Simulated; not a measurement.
# PW2: one candidate structure, part 2 of 3

Aim: relax PW2 from this start, MgGa2 type (P6_3/mmc, No. 194), and see where it ends.

DFT PBE, scalar-relativistic, plane waves, PAW.

### 3 Rough relaxation on the coarse mesh (candidate A)

The input, input.yaml:

```yaml
crystal:
  lattice:
    - [4.1905493826, 0.0, 0.0]
    - [-2.0952746913, 3.6291222211, 0.0]
    - [0.0, 0.0, 6.736912483]
  atoms:
    - { symbol: P, position: [0.0, 0.0, 0.25] }
    - { symbol: P, position: [0.0, 0.0, 0.75] }
    - { symbol: W, position: [0.3333333333, 0.6666666667, 0.45] }
    - { symbol: W, position: [0.6666666667, 0.3333333333, 0.95] }
    - { symbol: W, position: [0.3333333333, 0.6666666667, 0.05] }
    - { symbol: W, position: [0.6666666667, 0.3333333333, 0.55] }
basis:
  ecutwfc: 420
kpoints:
  mp_grid: { grid: [6, 6, 4] }
hamiltonian:
  xc: pbe
scf:
  occupations: { method: gaussian, width: 0.1 }
  lower_state_search: "off"
output:
  forces: true
  stress: true
  eigenvalues: true
relax:
  adjacent_minimum: "off"
  f_tol: 0.04
  max_steps: 70
  cell: { stress_tol: 0.4 }
```

Output:

```text
Warning: RAYON_NUM_THREADS=1 ignored (pool sized by the plan → 1); use --threads N
Engine: dft, x86_64-unknown-linux-gnu
Pseudopotentials: kind: paw
Pseudopotential: P, paw, valence charge 5, recommended cutoff 420 eV (normal), P.paw
Pseudopotential: W, paw, valence charge 14, recommended cutoff 420 eV (normal), W.paw
Functional definition: PBE
  parameter kappa = 0.804
  parameter beta = 0.06672455060314922
  exchange = pbe_x(kappa = kappa, mu = beta*pi^2/3)
  correlation = pbe_c(beta = beta)
Crystal: 6 atoms, lattice volume = 102.455 Å³
Basis set: ecut = 420 eV, 1985 PW (Γ), exchange–correlation on 60×60×96 points (8 copies of the dense FFT grid, shifted against one another)
Bands: 40, of which v1, the nominal top of the filled ones, is band 33 counted from 1 (32 counted from 0)
Symmetry: 24 space group operations
Space group: P63/mmc (ITA 194), of the structure as read, at distance tolerance 4.7e-5 Å
k-points: 21 of 144
Non-local potential: P, projectors of the file, l = 0: 2, l = 1: 2, l = 2: 2
Non-local potential: W, projectors of the file, l = 0: 3, l = 1: 2, l = 2: 2, l = 3: 1
PAW form: soft (Blöchl's): semilocal exchange-correlation on the pseudo side does not see the compensation charge
PAW one-centre angular grid: P, 110 points (default); XC on 64 Gauss nodes
PAW one-centre angular grid: W, 590 points (default); XC on 64 Gauss nodes
Initial density: superposition of atomic densities (neutral atoms: chi_scale 0, normalization atom), corrected by the library's trained network
Initial wavefunctions: pseudopotential atomic-orbital guess
Functional: x = pbe(κ = 0.804, μ = 0.2195149727645171), c = pbe(β = 0.06672455060314922)
SCF iter   1: F=—  HF=-43044.880806 eV  |F-HF|=—  |Δ(HF+E_count)|=         —  Δρ=5.32e-3  dr2=4.78e-2  ethr=1.77e-3  ⟨swp⟩=6.0  Hψ=3486  notcnv=0
preconditioner: auto → Kerker (q_TF=auto, 2.535 Å⁻¹)  [metal: Δε(μ)=0.060 eV  Ē_g=5.459 eV  σ=0.100 eV  W_gap=0.33  n_scr=22 (ndim 8)  ℏωp=21.4 eV  f_vac=0.000  D(μ)=3.12/eV (n_scr^D=22)]
SCF iter   2: F=—  HF=-43044.875451 eV  |F-HF|=—  |Δ(HF+E_count)|=   5.36e-3  Δρ=3.11e-3  dr2=1.66e-2  ethr=7.24e-5  ⟨swp⟩=1.0  Hψ=1009  notcnv=0
SCF iter   3: F=—  HF=-43044.872916 eV  |F-HF|=—  |Δ(HF+E_count)|=   2.54e-3  Δρ=4.23e-4  dr2=2.24e-4  ethr=2.51e-5  ⟨swp⟩=2.0  Hψ=1138  notcnv=0
SCF iter   4: F=—  HF=-43044.872898 eV  |F-HF|=—  |Δ(HF+E_count)|=   1.82e-5  Δρ=1.22e-4  dr2=2.71e-5  ethr=3.39e-7  ⟨swp⟩=2.0  Hψ=1168  notcnv=0
SCF iter   5: F=—  HF=-43044.872918 eV  |F-HF|=—  |Δ(HF+E_count)|=   2.05e-5  Δρ=3.23e-5  dr2=1.73e-6  ethr=4.11e-8  ⟨swp⟩=2.0  Hψ=1149  notcnv=0
SCF iter   6: F=-43044.872918 eV  HF=-43044.872918 eV  |F-HF|=9.53e-10  |Δ(HF+E_count)|=   1.48e-7  Δρ=7.61e-6  dr2=7.05e-8  ethr=1.52e-10  ⟨swp⟩=7.7  Hψ=3952  notcnv=0
SCF 1 converged in 6 iterations: F = -43044.872918 eV  dr2 = 7.05e-8
relax step   1: F+E_penalty+E_count = -43044.87291812 eV  Δ(F+E_penalty+E_count) = +0.000e0 eV  max|allowed force component| = 1.443e0 eV/Å  Δτ_max = 0.0000 Å  P = -0.043 GPa  Ω = 102.455 Å³  (6 SCF iters, dr2 threshold 1.00e-7 eV, accepted)
Crystal: 6 atoms, lattice volume = 100.611 Å³
Basis set: ecut = 420 eV, 1959 PW (Γ), exchange–correlation on 60×60×96 points (8 copies of the dense FFT grid, shifted against one another)
Initial density: handed on by an earlier stage of this run
Initial wavefunctions: those handed on with the density
iter 1 solved again at ethr=6.05e-4 eV; its pass at ethr=3.10e-3 eV (dr2=3.99e-1 eV) is discarded
SCF iter   1: F=—  HF=-43045.057505 eV  |F-HF|=—  |Δ(HF+E_count)|=         —  Δρ=1.92e-2  dr2=4.04e-1  ethr=6.05e-4  ⟨swp⟩=1.0  Hψ=4951  notcnv=0
preconditioner: auto → Kerker (q_TF=auto, 2.543 Å⁻¹)  [metal: Δε(μ)=0.043 eV  Ē_g=5.565 eV  σ=0.100 eV  W_gap=0.23  n_scr=22 (ndim 8)  ℏωp=21.6 eV  f_vac=0.000  D(μ)=3.79/eV (n_scr^D=34)]
SCF iter   2: F=—  HF=-43044.971789 eV  |F-HF|=—  |Δ(HF+E_count)|=   8.57e-2  Δρ=1.07e-2  dr2=1.31e-1  ethr=6.05e-4  ⟨swp⟩=1.2  Hψ=846  notcnv=0
SCF iter   3: F=—  HF=-43044.929950 eV  |F-HF|=—  |Δ(HF+E_count)|=   4.18e-2  Δρ=8.30e-4  dr2=3.35e-4  ethr=1.99e-4  ⟨swp⟩=2.2  Hψ=1310  notcnv=0
SCF iter   4: F=—  HF=-43044.930032 eV  |F-HF|=—  |Δ(HF+E_count)|=   8.14e-5  Δρ=1.73e-4  dr2=3.61e-5  ethr=5.07e-7  ⟨swp⟩=2.1  Hψ=1574  notcnv=0  defer=1
SCF iter   5: F=—  HF=-43044.930027 eV  |F-HF|=—  |Δ(HF+E_count)|=   4.43e-6  Δρ=3.95e-5  dr2=1.57e-6  ethr=5.47e-8  ⟨swp⟩=2.0  Hψ=1169  notcnv=0  defer=1
SCF iter   6: F=-43044.930027 eV  HF=-43044.930027 eV  |F-HF|=3.66e-8  |Δ(HF+E_count)|=   1.79e-7  Δρ=8.24e-6  dr2=1.06e-7  ethr=9.09e-10  ⟨swp⟩=7.8  Hψ=3401  notcnv=0
SCF 2 converged in 6 iterations: F = -43044.930027 eV  dr2 = 1.06e-7
relax step   2: F+E_penalty+E_count = -43044.93002714 eV  Δ(F+E_penalty+E_count) = -5.711e-2 eV  max|allowed force component| = 1.905e0 eV/Å  Δτ_max = 0.0822 Å  P = +4.876 GPa  Ω = 100.611 Å³  energy of the carried Pulay correction = +5.495e-4 eV  (6 SCF iters, dr2 threshold 6.00e-7 eV, accepted)
Crystal: 6 atoms, lattice volume = 103.865 Å³
Basis set: ecut = 420 eV, 1995 PW (Γ), exchange–correlation on 60×60×96 points (8 copies of the dense FFT grid, shifted against one another)
iter 1 solved again at ethr=2.13e-4 eV; its pass at ethr=3.10e-3 eV (dr2=1.40e-1 eV) is discarded
SCF iter   1: F=—  HF=-43045.179973 eV  |F-HF|=—  |Δ(HF+E_count)|=         —  Δρ=1.15e-2  dr2=1.40e-1  ethr=2.13e-4  ⟨swp⟩=1.0  Hψ=4581  notcnv=0
preconditioner: auto → Resta (q_TF=auto, 2.530 Å⁻¹)  ε∞=16.5  [insulator: Δε(μ)=0.104 eV  Ē_g=5.403 eV  σ=0.100 eV  W_gap=0.53  n_scr=22 (ndim 8)  ℏωp=21.2 eV  f_vac=0.000  D(μ)=2.17/eV (n_scr^D=10)  ε∞_Penn≈16.5]
SCF iter   2: F=—  HF=-43045.150958 eV  |F-HF|=—  |Δ(HF+E_count)|=   2.90e-2  Δρ=6.05e-3  dr2=3.93e-2  ethr=2.13e-4  ⟨swp⟩=1.1  Hψ=855  notcnv=0
SCF iter   3: F=—  HF=-43045.139723 eV  |F-HF|=—  |Δ(HF+E_count)|=   1.12e-2  Δρ=5.23e-4  dr2=1.91e-4  ethr=5.95e-5  ⟨swp⟩=2.1  Hψ=1159  notcnv=0
SCF iter   4: F=—  HF=-43045.139762 eV  |F-HF|=—  |Δ(HF+E_count)|=   3.83e-5  Δρ=1.05e-4  dr2=7.36e-6  ethr=2.89e-7  ⟨swp⟩=2.0  Hψ=1449  notcnv=0
iter 5 did not close the SCF: its close was put off for the readings that it lacked (scf_convergence_deferred on its scf_iter line)
SCF iter   5: F=-43045.139763 eV  HF=-43045.139763 eV  |F-HF|=4.57e-8  |Δ(HF+E_count)|=   1.92e-6  Δρ=1.88e-5  dr2=3.38e-7  ethr=1.12e-8  ⟨swp⟩=2.2  Hψ=1146  notcnv=0
SCF iter   6: F=-43045.139764 eV  HF=-43045.139763 eV  |F-HF|=1.13e-9  |Δ(HF+E_count)|=   7.40e-8  Δρ=4.26e-6  dr2=1.82e-8  ethr=5.13e-10  ⟨swp⟩=4.6  Hψ=3386  notcnv=0
SCF 3 converged in 6 iterations: F = -43045.139764 eV  dr2 = 1.82e-8
relax step   3: F+E_penalty+E_count = -43045.13976350 eV  Δ(F+E_penalty+E_count) = -2.097e-1 eV  max|allowed force component| = 2.599e-1 eV/Å  Δτ_max = 0.0559 Å  P = -3.163 GPa  Ω = 103.865 Å³  energy of the carried Pulay correction = -4.135e-4 eV  (6 SCF iters, dr2 threshold 6.00e-7 eV, accepted)
Crystal: 6 atoms, lattice volume = 101.655 Å³
iter 1 solved again at ethr=1.26e-5 eV; its pass at ethr=3.10e-3 eV (dr2=8.30e-3 eV) is discarded
SCF iter   1: F=—  HF=-43045.165214 eV  |F-HF|=—  |Δ(HF+E_count)|=         —  Δρ=2.43e-3  dr2=8.77e-3  ethr=1.26e-5  ⟨swp⟩=1.3  Hψ=4098  notcnv=0
preconditioner: auto → Kerker (q_TF=auto, 2.539 Å⁻¹)  [metal: Δε(μ)=0.061 eV  Ē_g=5.494 eV  σ=0.100 eV  W_gap=0.32  n_scr=22 (ndim 8)  ℏωp=21.5 eV  f_vac=0.000  D(μ)=1.64/eV (n_scr^D=8)]
SCF iter   2: F=—  HF=-43045.163959 eV  |F-HF|=—  |Δ(HF+E_count)|=   1.25e-3  Δρ=1.40e-3  dr2=2.84e-3  ethr=1.26e-5  ⟨swp⟩=1.1  Hψ=848  notcnv=0
SCF iter   3: F=—  HF=-43045.163328 eV  |F-HF|=—  |Δ(HF+E_count)|=   6.31e-4  Δρ=1.72e-4  dr2=3.79e-5  ethr=4.30e-6  ⟨swp⟩=2.0  Hψ=1150  notcnv=0
SCF iter   4: F=—  HF=-43045.163330 eV  |F-HF|=—  |Δ(HF+E_count)|=   2.68e-6  Δρ=4.46e-5  dr2=2.60e-6  ethr=5.75e-8  ⟨swp⟩=2.0  Hψ=1188  notcnv=0
iter 5 did not close the SCF: its close was put off for the readings that it lacked (scf_convergence_deferred on its scf_iter line)
SCF iter   5: F=-43045.163331 eV  HF=-43045.163331 eV  |F-HF|=8.54e-9  |Δ(HF+E_count)|=   1.40e-7  Δρ=9.78e-6  dr2=1.30e-7  ethr=3.94e-9  ⟨swp⟩=2.0  Hψ=1155  notcnv=0
SCF iter   6: F=-43045.163331 eV  HF=-43045.163331 eV  |F-HF|=9.31e-10  |Δ(HF+E_count)|=   1.27e-8  Δρ=2.28e-6  dr2=6.30e-9  ethr=1.96e-10  ⟨swp⟩=3.1  Hψ=2887  notcnv=0
SCF 4 converged in 6 iterations: F = -43045.163331 eV  dr2 = 6.30e-9
relax step   4: F+E_penalty+E_count = -43045.16333053 eV  Δ(F+E_penalty+E_count) = -2.357e-2 eV  max|allowed force component| = 7.133e-2 eV/Å  Δτ_max = 0.0071 Å  P = +0.315 GPa  Ω = 101.655 Å³  energy of the carried Pulay correction = +2.372e-4 eV  (6 SCF iters, dr2 threshold 6.00e-7 eV, accepted)
Crystal: 6 atoms, lattice volume = 101.905 Å³
iter 1 solved again at ethr=3.62e-7 eV; its pass at ethr=3.10e-3 eV (dr2=2.39e-4 eV) is discarded
SCF iter   1: F=—  HF=-43045.164013 eV  |F-HF|=—  |Δ(HF+E_count)|=         —  Δρ=6.41e-4  dr2=2.07e-4  ethr=3.62e-7  ⟨swp⟩=2.0  Hψ=3815  notcnv=0
preconditioner: auto → Kerker (q_TF=auto, 2.538 Å⁻¹)  [metal: Δε(μ)=0.037 eV  Ē_g=5.488 eV  σ=0.100 eV  W_gap=0.20  n_scr=22 (ndim 8)  ℏωp=21.4 eV  f_vac=0.000  D(μ)=1.62/eV (n_scr^D=2)]
SCF iter   2: F=—  HF=-43045.163993 eV  |F-HF|=—  |Δ(HF+E_count)|=   2.01e-5  Δρ=3.49e-4  dr2=6.50e-5  ethr=3.14e-7  ⟨swp⟩=1.0  Hψ=840  notcnv=0
SCF iter   3: F=—  HF=-43045.163981 eV  |F-HF|=—  |Δ(HF+E_count)|=   1.21e-5  Δρ=2.85e-5  dr2=7.59e-7  ethr=9.85e-8  ⟨swp⟩=2.3  Hψ=1217  notcnv=0
iter 4 did not close the SCF: its close was put off for the readings that it lacked (scf_convergence_deferred on its scf_iter line)
SCF iter   4: F=-43045.163981 eV  HF=-43045.163981 eV  |F-HF|=1.13e-8  |Δ(HF+E_count)|=   1.79e-8  Δρ=6.50e-6  dr2=5.40e-8  ethr=1.15e-9  ⟨swp⟩=2.4  Hψ=1371  notcnv=0
iter 5 did not close the SCF: its close was put off for the readings that it lacked (scf_convergence_deferred on its scf_iter line)
SCF iter   5: F=-43045.163981 eV  HF=-43045.163981 eV  |F-HF|=8.44e-10  |Δ(HF+E_count)|=  8.73e-10  Δρ=1.74e-6  dr2=5.00e-9  ethr=8.18e-11  ⟨swp⟩=2.1  Hψ=1112  notcnv=0
SCF iter   6: F=-43045.163981 eV  HF=-43045.163981 eV  |F-HF|=7.28e-12  |Δ(HF+E_count)|=  1.46e-11  Δρ=3.84e-7  dr2=1.52e-10  ethr=7.58e-12  ⟨swp⟩=1.2  Hψ=2125  notcnv=0
SCF 5 converged in 6 iterations: F = -43045.163981 eV  dr2 = 1.52e-10
relax step   5: F+E_penalty+E_count = -43045.16398072 eV  Δ(F+E_penalty+E_count) = -6.502e-4 eV  max|allowed force component| = 8.849e-3 eV/Å  Δτ_max = 0.0039 Å  P = -0.030 GPa  Ω = 101.905 Å³  energy of the carried Pulay correction = +1.629e-4 eV  (6 SCF iters, dr2 threshold 5.93e-7 eV, accepted)
Basis set: ecut = 420 eV, 1959 PW (Γ), exchange–correlation on 60×60×90 points (8 copies of the dense FFT grid, shifted against one another)
Initial wavefunctions: pseudopotential atomic-orbital guess (no wavefunctions were taken with the density)
iter 1 solved again at ethr=4.64e-8 eV; its pass at ethr=3.10e-3 eV (dr2=3.06e-5 eV) is discarded
SCF iter   1: F=—  HF=-43045.163958 eV  |F-HF|=—  |Δ(HF+E_count)|=         —  Δρ=1.67e-4  dr2=1.65e-6  ethr=4.64e-8  ⟨swp⟩=3.3  Hψ=5839  notcnv=0
preconditioner: auto → Kerker (q_TF=auto, 2.538 Å⁻¹)  [metal: Δε(μ)=0.035 eV  Ē_g=5.487 eV  σ=0.100 eV  W_gap=0.19  n_scr=22 (ndim 8)  ℏωp=21.4 eV  f_vac=0.000  D(μ)=1.62/eV (n_scr^D=2)]
SCF iter   2: F=—  HF=-43045.164006 eV  |F-HF|=—  |Δ(HF+E_count)|=   4.77e-5  Δρ=8.59e-5  dr2=4.40e-7  ethr=2.51e-9  ⟨swp⟩=1.0  Hψ=840  notcnv=0
iter 3 did not close the SCF: its close was put off for the readings that it lacked (scf_convergence_deferred on its scf_iter line)
SCF iter   3: F=-43045.164020 eV  HF=-43045.164020 eV  |F-HF|=4.07e-10  |Δ(HF+E_count)|=   1.41e-5  Δρ=2.44e-6  dr2=1.73e-9  ethr=6.67e-10  ⟨swp⟩=3.0  Hψ=1602  notcnv=0
iter 4 did not close the SCF: its close was put off for the readings that it lacked (scf_convergence_deferred on its scf_iter line)
SCF iter   4: F=-43045.164020 eV  HF=-43045.164020 eV  |F-HF|=5.82e-11  |Δ(HF+E_count)|=  5.97e-10  Δρ=2.56e-7  dr2=3.19e-11  ethr=2.62e-12  ⟨swp⟩=2.0  Hψ=1194  notcnv=0
iter 5 did not close the SCF: its close was put off for the readings that it lacked (scf_convergence_deferred on its scf_iter line)
SCF iter   5: F=-43045.164020 eV  HF=-43045.164020 eV  |F-HF|=1.46e-11  |Δ(HF+E_count)|=  7.28e-11  Δρ=4.91e-8  dr2=3.25e-12  ethr=1.00e-12  ⟨swp⟩=1.0  Hψ=840  notcnv=0
iter 6 did not close the SCF: its close was put off for the readings that it lacked (scf_convergence_deferred on its scf_iter line)
SCF iter   6: F=-43045.164020 eV  HF=-43045.164020 eV  |F-HF|=7.28e-12  |Δ(HF+E_count)|=    0.00e0  Δρ=1.59e-8  dr2=3.82e-13  ethr=1.00e-12  ⟨swp⟩=1.0  Hψ=840  notcnv=0
SCF iter   7: F=-43045.164020 eV  HF=-43045.164020 eV  |F-HF|=7.28e-12  |Δ(HF+E_count)|=  1.46e-11  Δρ=3.79e-9  dr2=1.49e-14  ethr=1.00e-12  ⟨swp⟩=1.0  Hψ=1781  notcnv=0
SCF 6 converged in 7 iterations: F = -43045.164020 eV  dr2 = 1.49e-14
relax step   6: F+E_penalty+E_count = -43045.16401965 eV  Δ(F+E_penalty+E_count) = -3.894e-5 eV  max|allowed force component| = 8.663e-3 eV/Å  Δτ_max = 0.0000 Å  P = -0.030 GPa  Ω = 101.905 Å³  stress off target by 3.29e-2 GPa  SCF on the basis re-selected at this cell (its energy is not comparable with the rows above)  (7 SCF iters)
basis re-selected at this cell: Δ(F+E_penalty+E_count) = -3.894e-5 eV, ΔP = -0.000 GPa vs the last step (what re-selecting the basis moved, of the pressure what is left beyond the Pulay correction that the steps carried, after the strain that the cell walked since its last selection, with what the two solves' SCF thresholds leave and, on support functions, any second-order correction that the steps lacked; it is no measure of the basis error at this ecutwfc). The dense FFT grid was sized anew with the basis: this SCF ran on 30×30×45 points, the steps before it on 30×30×48, so part of this shift can come from that change (see relax.cell in the input reference). This SCF's stress stands 3.29e-2 GPa from its target on what of the cell is left free (relax.cell.stress_tol is 4.00e-1 GPa) and its largest allowed force component is 8.66e-3 eV/Å (relax.f_tol is 4.00e-2 eV/Å): within both
SCF converged after 7 iterations
Free energy (F): -43045.164020 eV
Harris-Foulkes:  -43045.164020 eV  (|F-HF|=7.28e-12)
Internal energy: -43045.155908 eV  (E = F + TS)
E sigma→0 (E₀):  -43045.159964 eV
Entropy (-TS):   -0.008112 eV (-1.352 meV/atom)
Fermi energy:    16.656905 eV
--- Per-component energies (eV) ---
  E_band       = -517.439649
  E_kinetic    = 1941.774509
  E_local      = -3683.119618  (includes V_loc(G=0)·N_el)
  E_nonlocal   = 78.652793
  E_hartree    = 1367.781282
  E_xc         = -1187.151836
  E_vxc        = -1072.513356  (∫ρ·V_xc dr)
  E_paw        = -35391.154613  (= ΣΔE_a)
  E_vpaw       = -517.796303  (= ΣTr[D̂ρ^β])
  E_aug_tail   = -0.000234  (compensation charges beyond the density's cutoff)
  E_ewald      = -6171.938191
  E_smearing   = -0.008112  (= −TS)
  E_closure    = 0.000000  (closes the sum)
  Σ components = -43045.164020   (vs F -43045.164020, Δ=0.00e0)
--- Forces (eV/Å), atoms counted from 1 ---
  atom   1  P      0.00000000     0.00000000     0.00000000
  atom   2  P     -0.00000000    -0.00000000    -0.00000000
  atom   3  W     -0.00000000     0.00000000    -0.00866293
  atom   4  W      0.00000000     0.00000000    -0.00866293
  atom   5  W      0.00000000    -0.00000000     0.00866293
  atom   6  W      0.00000000    -0.00000000     0.00866293
  max |Σ_I F_I| component: 3.93e-17 eV/Å
--- Stress (GPa, compression-positive) ---
       -0.032939      -0.000000      -0.000000
        0.000000      -0.032939      -0.000000
       -0.000000      -0.000000      -0.023153
  P = ⅓ Tr σ = -0.0297 GPa (-0.297 kbar)
--- Band table (eV; the first three rows and the last of 21) ---
  k-point 0: bands = ["-56.7529", "-56.6772", "-56.5523", "-56.4756", "-21.5031", "-21.4724", "-21.4724", "-21.4019", "-21.3672", "-21.3672", "-20.6134", "-20.5346", "-20.5199", "-20.5199", "-20.4118", "-20.4118", "4.1756", "6.4516", "9.5568", "12.1486", "12.1486", "12.6476", "12.6476", "13.8016", "13.8016", "13.8109", "14.7434", "14.8094", "14.8094", "15.8160", "15.8160", "15.8884", "16.1356", "17.2249", "17.2249", "19.1049", "19.1049", "19.4272", "19.4600", "19.4600"]
  k-point 1: bands = ["-56.7446", "-56.6930", "-56.5363", "-56.4840", "-21.4853", "-21.4583", "-21.4583", "-21.4132", "-21.3842", "-21.3842", "-20.6061", "-20.5498", "-20.5025", "-20.5025", "-20.4263", "-20.4263", "4.3968", "5.8939", "10.4214", "12.2569", "12.2569", "12.6164", "12.6164", "13.8951", "13.8951", "13.9263", "14.5334", "14.5853", "14.5853", "14.9652", "15.8743", "15.8743", "16.7391", "16.7391", "16.8279", "18.1455", "19.4451", "19.4451", "19.4776", "20.0550"]
  k-point 2: bands = ["-56.7219", "-56.7219", "-56.5070", "-56.5070", "-21.4460", "-21.4460", "-21.4227", "-21.4227", "-21.4227", "-21.4227", "-20.5820", "-20.5820", "-20.4630", "-20.4630", "-20.4630", "-20.4630", "5.0205", "5.0205", "12.1911", "12.1911", "12.4774", "12.4774", "12.4774", "12.4774", "14.1765", "14.1765", "14.1765", "14.1765", "14.9984", "14.9984", "16.1462", "16.1462", "16.1462", "16.1462", "16.9628", "16.9628", "19.6502", "19.6502", "20.1495", "20.1495"]
  k-point 20: bands = ["-56.6530", "-56.6530", "-56.5771", "-56.5771", "-21.5629", "-21.5629", "-21.5274", "-21.5274", "-21.1180", "-21.1180", "-20.8083", "-20.8083", "-20.4645", "-20.4645", "-20.3189", "-20.3189", "5.8316", "5.8316", "11.2736", "11.2736", "11.4439", "11.4439", "12.4594", "12.4594", "14.0716", "14.0716", "15.0036", "15.0036", "15.5750", "15.5750", "16.2009", "16.2009", "16.2058", "16.2058", "17.1441", "17.1441", "19.1127", "19.1127", "19.4656", "19.4656"]
--- Relaxed structure (5 steps of the walk, 5 accepted, 1 SCFs on fresh bases) ---
  F+E_penalty+E_count = -43045.16401965 eV   max|allowed force component| = 8.663e-3 eV/Å   (the final SCF, on the basis selected at the relaxed cell)
  cell:  # Å, volume = 101.9051 Å³
    - [4.2739253097073, 5.749265606171115e-35, 9.198824969873785e-34]
    - [-2.13696265485365, 3.7013278920837966, -6.5910165121562225e-34]
    - [1.293988304920211e-33, -1.848554721314587e-34, 6.44186405062921]
  atoms:
    - { symbol: P, position: [-8.71776547247253e-34, -9.456557138846185e-34, 0.25] }
    - { symbol: P, position: [-8.248935027851373e-35, 9.316514593532017e-34, 0.75] }
    - { symbol: W, position: [0.33333333333333337, 0.6666666666666667, 0.4465794947921578] }
    - { symbol: W, position: [0.6666666666666667, 0.33333333333333337, 0.9465794947921576] }
    - { symbol: W, position: [0.33333333333333337, 0.6666666666666667, 0.05342050520784233] }
    - { symbol: W, position: [0.6666666666666667, 0.33333333333333337, 0.5534205052078425] }
```

Wall time 20 s (1 thread of an x86-64 CPU, shared host); peak memory 0.42 GiB.

Relaxation path:

| step | E - E(step 1) (eV/cell) | largest force component (eV/Å) | pressure (GPa) | volume (Å³) |
| --- | --- | --- | --- | --- |
| 1 | 0.0000 | 1.4432 | -0.04 | 102.46 |
| 2 | -0.0571 | 1.9047 | 4.88 | 100.61 |
| 3 | -0.2668 | 0.2599 | -3.16 | 103.86 |
| 4 | -0.2904 | 0.0713 | 0.31 | 101.66 |
| 5 | -0.2911 | 0.0088 | -0.03 | 101.91 |
| 6 | -0.2911 | 0.0087 | -0.03 | 101.91 |

Step 1 is the start. Step 6 repeats the geometry before it on a plane-wave basis chosen anew for that cell, so its energy need not be comparable with the rows above.

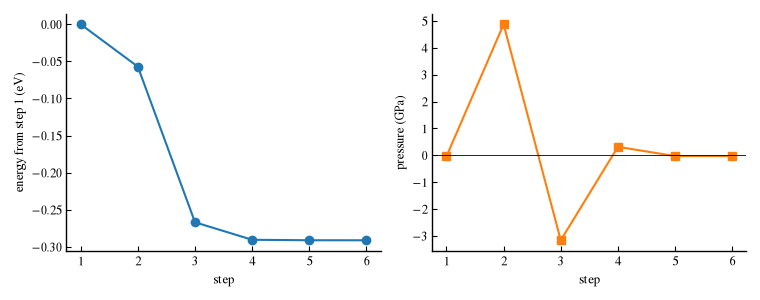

Energy and pressure along the relaxation.

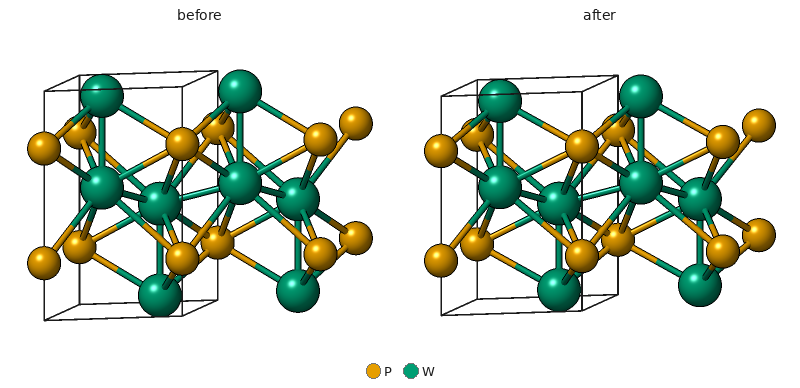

The structure before (left) and after (right) the relaxation, drawn at the same scale.

|  | before | after | change |
| --- | --- | --- | --- |
| a (Å) | 4.191 | 4.274 | +2.0 % |
| b (Å) | 4.191 | 4.274 | +2.0 % |
| c (Å) | 6.737 | 6.442 | -4.4 % |
| volume (Å³/atom) | 17.08 | 16.98 | -0.5 % |
| shortest distance (Å) | 2.511 | 2.533 | +0.8 % |
| space group (0.01 Å) | P6_3/mmc | P6_3/mmc | same |

Forces and stress were held to the start's 24 operations: a distortion of lower symmetry was not tested.

(Part 2 of 3 ends here.)
